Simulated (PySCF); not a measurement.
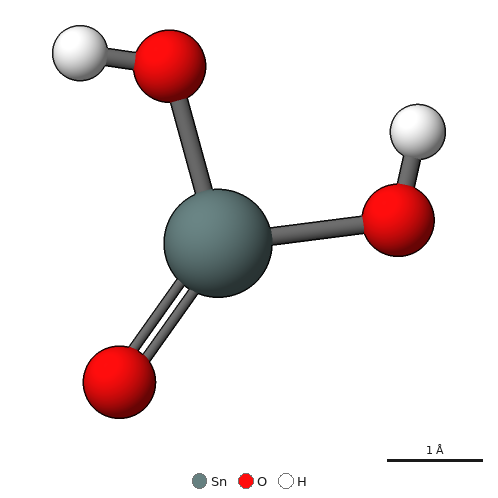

Ball-and-stick drawing of a structure.

The computed structure is the end point of a PBE0/def2-TZVP with core potentials optimisation.

Identify the structure.

The molecule is H₂O₃Sn. As SMILES it reads `[O]=[Sn]([OH])[OH]`. This geometry has Cs symmetry. All atoms lie on one plane. Coordination: 1 Sn trigonal planar; 2 O bent.

More results for the same structure follow; atom numbers are the same in all pictures, views and colours differ.

## Charges

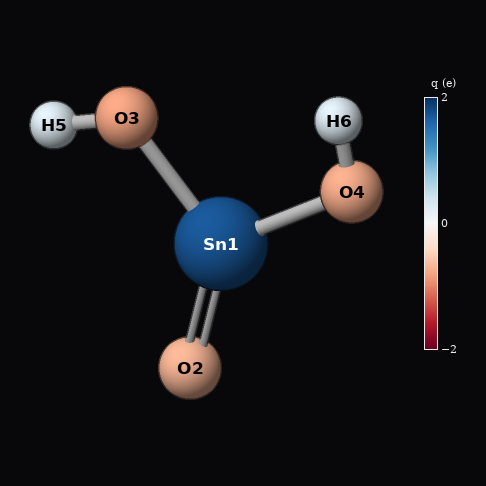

Atoms are coloured by their atomic polar tensor charges. Properties computed with RKS-based PBE0, Sn def2-TZVP with ECP28, O def2-TZVP, H def2-TZVP; scalar-relativistic core potentials; density fitting (PySCF 2.14.0).

Question: Which atom carries the highest charge (most positive or least negative)?

Answer: Sn1 (1.69 e).

Question: And the lowest?

Answer: O3 (−0.79 e).

Give the atomic polar tensor charges atom by atom.

| atom | value (e) |
| --- | --- |
| Sn1 | 1.69 |
| O2 | −0.68 |
| O3 | −0.79 |
| O4 | −0.74 |
| H5 | 0.26 |
| H6 | 0.26 |

## Electronic properties

Properties computed with RKS-based PBE0, Sn def2-TZVP with ECP28, O def2-TZVP, H def2-TZVP; scalar-relativistic core potentials; density fitting (PySCF 2.14.0).

Question: Estimate the HOMO energy (Kohn–Sham orbital).

Answer: −8.01 eV.

Question: Give the LUMO energy (Kohn–Sham orbital) at this level.

Answer: −2.62 eV.

Question: Give the harmonic zero-point energy at this level.

Answer: 76.4 kJ/mol.

Question: What is the dipole moment?

Answer: 3.41 D.

## Vibrations

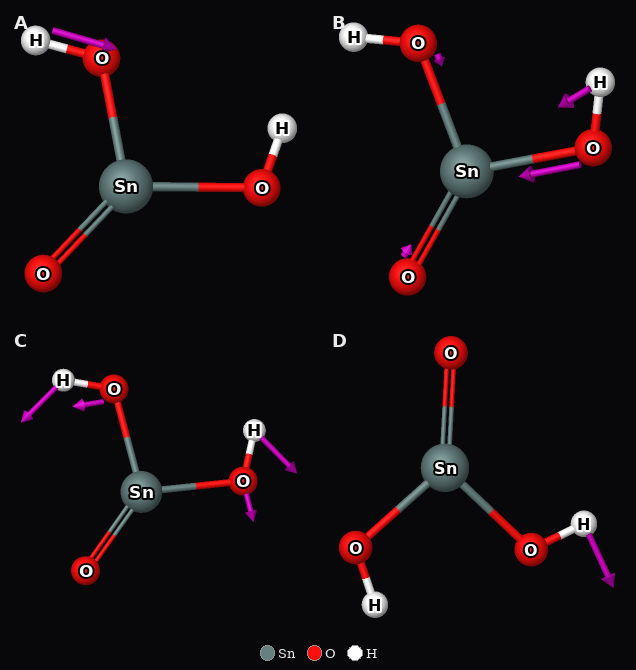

4 normal modes of one molecule or complex, as arrows. Harmonic vibrations computed with RKS-based PBE0, Sn def2-TZVP with ECP28, O def2-TZVP, H def2-TZVP; scalar-relativistic core potentials; density fitting (PySCF 2.14.0) at a stationary point of the same level.

Question: Match the panels to the wavenumbers 174 cm⁻¹, 651 cm⁻¹, 848 cm⁻¹, 3868 cm⁻¹.

Answer: A: 3868 cm⁻¹, O–H stretching
B: 651 cm⁻¹, Sn–O stretching
C: 174 cm⁻¹, O–Sn–O bending
D: 848 cm⁻¹, H–O–Sn bending

The PySCF run behind this (6 atoms in its input) needed 2.1 min (wall time) on 4 threads of Arm Neoverse V1. The host was shared, so the time is rough.
